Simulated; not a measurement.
# Geometry relaxation of C2H8GaN

- system: C2H8GaN
- method: r2SCAN/def2-SVP, RKS

The geometry comes from this level: PBE0-D4/def2-TZVP. Figures and captions count atoms from 1; the log counts them from 0 in places.

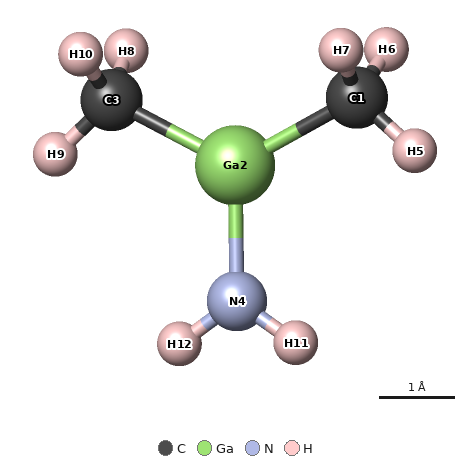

**Figure 1.** The starting structure (ball-and-stick view, seen at a tilt; atoms are numbered from 1 in the order of the input). Sticks mark near contacts.

Input
```yaml
crystal:
  periodic: [false, false, false]
  atoms:
    - {symbol: C, position_ang: [-0.496600, 1.795100, -0.383100]}
    - {symbol: Ga, position_ang: [-0.078800, -0.097900, -0.052000]}
    - {symbol: C, position_ang: [1.442300, -0.783000, 0.989400]}
    - {symbol: N, position_ang: [-1.206800, -1.333200, -0.779100]}
    - {symbol: H, position_ang: [-1.389900, 1.910300, -0.999000]}
    - {symbol: H, position_ang: [-0.659300, 2.323300, 0.559900]}
    - {symbol: H, position_ang: [0.336100, 2.290100, -0.889200]}
    - {symbol: H, position_ang: [1.414300, -0.397200, 2.011600]}
    - {symbol: H, position_ang: [1.443400, -1.873300, 1.034100]}
    - {symbol: H, position_ang: [2.387700, -0.456700, 0.548400]}
    - {symbol: H, position_ang: [-2.017200, -1.104900, -1.329400]}
    - {symbol: H, position_ang: [-1.098200, -2.328000, -0.677500]}
basis:
  gaussian:
    orbitals: def2-SVP
total_charge: 0
hamiltonian:
  xc: {name: r2SCAN}
relax: {}
```

Hardware: 1 thread of Arm Neoverse V2, 112 GiB of memory available, shared host.

Run as:
```bash
dft run input.yaml --threads 1 --pin off --max-ram 3480MiB --events-out events.jsonl --progress --plain --runs-dir runs
```

The program's output
```
The last accepted step is kept in runs//last_step.txt (removed where the run ends without a failure and the disk answers)
Functional definition: r2SCAN
  name "r2SCAN"
  parameter k0 = 0.174
  parameter k1 = 0.065
  parameter a1 = 4.9479
  exchange = r2scan_x(k0 = k0, k1 = k1, a1 = a1)
  correlation = r2scan_c
1307 factors; their error is unknown
mean field evaluation 1: about -56043.3686 eV, gradient 9.1e1 eV
mean field evaluation 2: about -56009.4481 eV, gradient 1.4e2 eV
mean field evaluation 4: about -56061.3586 eV, gradient 7.5e0 eV
mean field evaluation 8: about -56061.5097 eV, gradient 1.5e-1 eV
mean field evaluation 16: about -56061.4567 eV, gradient 6.1e-5 eV
mean field -56061.45672972 eV, -2060.2205349972 hartree, gradient 3.8e-5 eV, S^2 0.000000; 0 other end points of the search recorded, 0 dependent functions left out
the calculation of the forces begins
reference -56061.45674139 eV, -2060.2205354259 hartree; 29, 29 occupied and 85, 85 virtual orbitals, 1307 factors
relax step   1: F+E_penalty+E_count = -56061.45672972 eV  Δ(F+E_penalty+E_count) = +0.000e0 eV  max|allowed force component| = 4.020e-1 eV/Å  Δτ_max = 0.0000 Å  (28 SCF iters, accepted)
these checks for a lower state are left out or cut short: starts, cluster_reference, orbital_swaps, neighbouring_geometries, increment
1307 factors; their error is unknown
mean field -56061.46859771 eV, -2060.2209711376 hartree, gradient 2.5e-5 eV, S^2 0.000000; 0 other end points of the search recorded, 0 dependent functions left out
the calculation of the forces begins
reference -56061.46860940 eV, -2060.2209715671 hartree; 29, 29 occupied and 85, 85 virtual orbitals, 1307 factors
relax step   2: F+E_penalty+E_count = -56061.46859771 eV  Δ(F+E_penalty+E_count) = -1.187e-2 eV  max|allowed force component| = 1.251e-1 eV/Å  Δτ_max = 0.0088 Å  (31 SCF iters, accepted)
these checks for a lower state are left out or cut short: starts, cluster_reference, orbital_swaps, neighbouring_geometries, increment
1307 factors; their error is unknown
mean field -56061.46966418 eV, -2060.2210103298 hartree, gradient 1.9e-5 eV, S^2 0.000000; 0 other end points of the search recorded, 0 dependent functions left out
the calculation of the forces begins
reference -56061.46967588 eV, -2060.2210107597 hartree; 29, 29 occupied and 85, 85 virtual orbitals, 1307 factors
relax step   3: F+E_penalty+E_count = -56061.46966418 eV  Δ(F+E_penalty+E_count) = -1.066e-3 eV  max|allowed force component| = 2.509e-2 eV/Å  Δτ_max = 0.0032 Å  (24 SCF iters, accepted)
these checks for a lower state are left out or cut short: starts, cluster_reference, orbital_swaps, neighbouring_geometries, increment
1307 factors; their error is unknown
mean field evaluation 32: about -56061.5184 eV, gradient 2.3e-1 eV
mean field -56061.46971457 eV, -2060.2210121814 hartree, gradient 9.9e-6 eV, S^2 0.000000; 0 other end points of the search recorded, 0 dependent functions left out
the calculation of the forces begins
reference -56061.46972627 eV, -2060.2210126113 hartree; 29, 29 occupied and 85, 85 virtual orbitals, 1307 factors
relax step   4: F+E_penalty+E_count = -56061.46971457 eV  Δ(F+E_penalty+E_count) = -5.038e-5 eV  max|allowed force component| = 2.940e-3 eV/Å  Δτ_max = 0.0018 Å  (24 SCF iters, accepted)
```

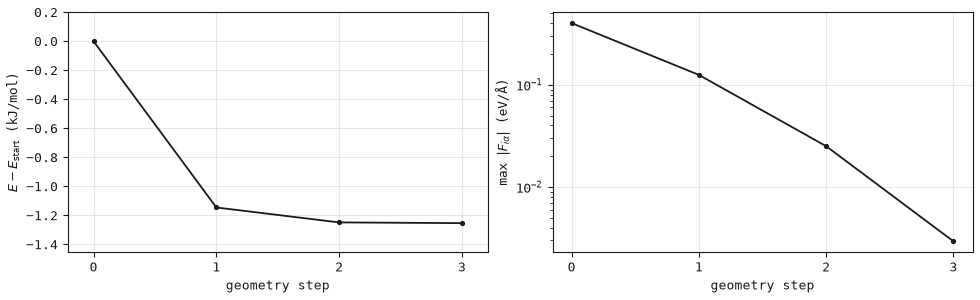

**Figure 2.** Progress of the relaxation, step by step (the first geometry is step 0 here and step 1 in the log). The energy falls by 1.25 kJ/mol in 3 geometry steps. The largest force component goes from 0.4 to 0.0029 eV/Å. The largest moves after the best rigid fit, 0.011 Å, are those of H5 and H9. By element the largest moves are H 0.011 Å, N 0.005 Å, C 0.002 Å, Ga 0.001 Å. Among the contacts that change: C1–H5 1.091 → 1.101 Å, N4–H11 1.006 → 1.015 Å, Ga2–N4 1.824 → 1.820 Å. (Atoms are counted from 1 in the order of the input.)

```
1307 factors; their error is unknown
mean field -56061.46971457 eV, -2060.2210121814 hartree, gradient 1.0e-5 eV, S^2 0.000000; 1 other end points of the search recorded, 0 dependent functions left out
the calculation of the forces begins
reference -56061.46972627 eV, -2060.2210126113 hartree; 29, 29 occupied and 85, 85 virtual orbitals, 1307 factors
Total energy: -56061.46972627 eV, -2060.2210126113 hartree
Atom 0 at    -0.497535     1.793084    -0.384049 Å, force     0.000790    -0.002000    -0.000047 eV/Å
Atom 1 at    -0.078428    -0.097437    -0.051642 Å, force     0.002706     0.002940     0.001645 eV/Å
Atom 2 at     1.440405    -0.784254     0.988380 Å, force    -0.001978     0.000801    -0.000585 eV/Å
Atom 3 at    -1.204323    -1.329869    -0.776317 Å, force    -0.002040    -0.002285    -0.001316 eV/Å
Atom 4 at    -1.399505     1.914317    -1.003362 Å, force    -0.000469    -0.000579    -0.000065 eV/Å
Atom 5 at    -0.658975     2.329193     0.565616 Å, force     0.000463     0.000178     0.000201 eV/Å
Atom 6 at     0.340225     2.294511    -0.895892 Å, force     0.000284     0.000280     0.000318 eV/Å
Atom 7 at     1.413556    -0.397805     2.020454 Å, force     0.000310     0.000320     0.000048 eV/Å
Atom 8 at     1.447006    -1.884095     1.034206 Å, force    -0.000379    -0.000394    -0.000512 eV/Å
Atom 9 at     2.395408    -0.453668     0.547887 Å, force     0.000173     0.000536     0.000160 eV/Å
Atom 10 at    -2.021832    -1.105180    -1.333762 Å, force    -0.000218     0.000259     0.000226 eV/Å
Atom 11 at    -1.099002    -2.334198    -0.677419 Å, force     0.000359    -0.000056    -0.000075 eV/Å
Dipole moment:    -0.072439    -0.079351    -0.046717 e Å
```

Trajectory as extended XYZ (Å, eV, eV/Å), 4 frames, from step=1 to step=4
```
12
Properties=species:S:1:pos:R:3:forces:R:3 step=1 energy=-56061.45673
C    -0.4966    1.7951   -0.3831    0.0675  -0.3625   0.0552
Ga   -0.0788   -0.0979   -0.0520   -0.0298  -0.0323  -0.0185
C     1.4423   -0.7830    0.9894   -0.2920   0.1126  -0.2001
N    -1.2068   -1.3332   -0.7791    0.3628   0.3960   0.2337
H    -1.3899    1.9103   -0.9990   -0.2688   0.0446  -0.1857
H    -0.6593    2.3233    0.5599   -0.0446   0.1526   0.2703
H     0.3361    2.2901   -0.8892    0.2397   0.1442  -0.1441
H     1.4143   -0.3972    2.0116   -0.0062   0.1128   0.2938
H     1.4434   -1.8733    1.0341    0.0084  -0.3267   0.0184
H     2.3877   -0.4567    0.5484    0.2717   0.0954  -0.1244
H    -2.0172   -1.1049   -1.3294   -0.3302   0.0653  -0.2244
H    -1.0982   -2.3280   -0.6775    0.0215  -0.4020   0.0257
12
Properties=species:S:1:pos:R:3:forces:R:3 step=2 energy=-56061.46860
C    -0.4980    1.7944   -0.3841    0.0262  -0.1244   0.0209
Ga   -0.0781   -0.0970   -0.0512   -0.0187  -0.0210  -0.0131
C     1.4415   -0.7847    0.9890   -0.1003   0.0422  -0.0679
N    -1.2050   -1.3308   -0.7770    0.1141   0.1251   0.0737
H    -1.3973    1.9126   -1.0033   -0.0682   0.0166  -0.0470
H    -0.6602    2.3260    0.5649   -0.0128   0.0505   0.0672
H     0.3399    2.2923   -0.8934    0.0592   0.0482  -0.0379
H     1.4134   -0.3962    2.0174    0.0082   0.0254   0.0811
H     1.4448   -1.8820    1.0348    0.0065  -0.0831   0.0075
H     2.3926   -0.4552    0.5457    0.0782   0.0216  -0.0251
H    -2.0200   -1.1023   -1.3329   -0.0779  -0.0085  -0.0519
H    -1.0965   -2.3324   -0.6759   -0.0144  -0.0925  -0.0074
12
Properties=species:S:1:pos:R:3:forces:R:3 step=3 energy=-56061.46966
C    -0.4976    1.7934   -0.3841    0.0029  -0.0139   0.0027
Ga   -0.0784   -0.0975   -0.0517   -0.0025  -0.0024  -0.0010
C     1.4406   -0.7844    0.9887   -0.0108   0.0050  -0.0082
N    -1.2048   -1.3304   -0.7766    0.0229   0.0251   0.0145
H    -1.3993    1.9134   -1.0040   -0.0002   0.0042  -0.0003
H    -0.6598    2.3288    0.5659   -0.0004   0.0017  -0.0020
H     0.3406    2.2947   -0.8953   -0.0021   0.0016   0.0001
H     1.4142   -0.3969    2.0203    0.0016  -0.0017  -0.0004
H     1.4456   -1.8842    1.0346    0.0035  -0.0007   0.0023
H     2.3953   -0.4545    0.5469    0.0008  -0.0016   0.0023
H    -2.0222   -1.1035   -1.3333   -0.0018  -0.0166  -0.0012
H    -1.0972   -2.3344   -0.6773   -0.0140  -0.0007  -0.0089
12
Properties=species:S:1:pos:R:3:forces:R:3 step=4 energy=-56061.46971
C    -0.4975    1.7931   -0.3840    0.0008  -0.0020   0.0000
Ga   -0.0784   -0.0974   -0.0516    0.0027   0.0029   0.0016
C     1.4404   -0.7843    0.9884   -0.0020   0.0008  -0.0006
N    -1.2043   -1.3299   -0.7763   -0.0020  -0.0023  -0.0013
H    -1.3995    1.9143   -1.0034   -0.0005  -0.0006  -0.0001
H    -0.6590    2.3292    0.5656    0.0005   0.0002   0.0002
H     0.3402    2.2945   -0.8959    0.0003   0.0003   0.0003
H     1.4136   -0.3978    2.0205    0.0003   0.0003   0.0000
H     1.4470   -1.8841    1.0342   -0.0004  -0.0004  -0.0005
H     2.3954   -0.4537    0.5479    0.0002   0.0005   0.0002
H    -2.0218   -1.1052   -1.3338   -0.0002   0.0003   0.0002
H    -1.0990   -2.3342   -0.6774    0.0004  -0.0001  -0.0001
```

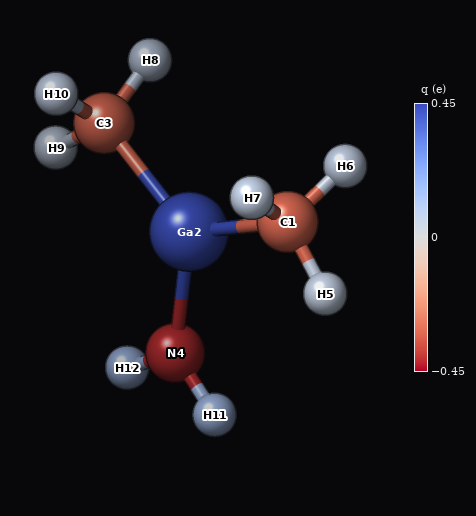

**Figure 3.** Mulliken charges, as the colour of each atom (ball-and-stick view, seen at a tilt; atoms are numbered from 1 in the order of the input). By element: C −0.31, Ga +0.43, N −0.41 and H +0.05 to +0.13 e.

Results in brief

- outcome: converged
- total energy: −2060.221013 hartree
- basis functions: 114
- largest force: 0.004 eV/Å
- SCF solution under orbital rotations: stable
- dipole moment: 0.56 D
- wall time: 40 s
- peak memory: 0.17 GiB
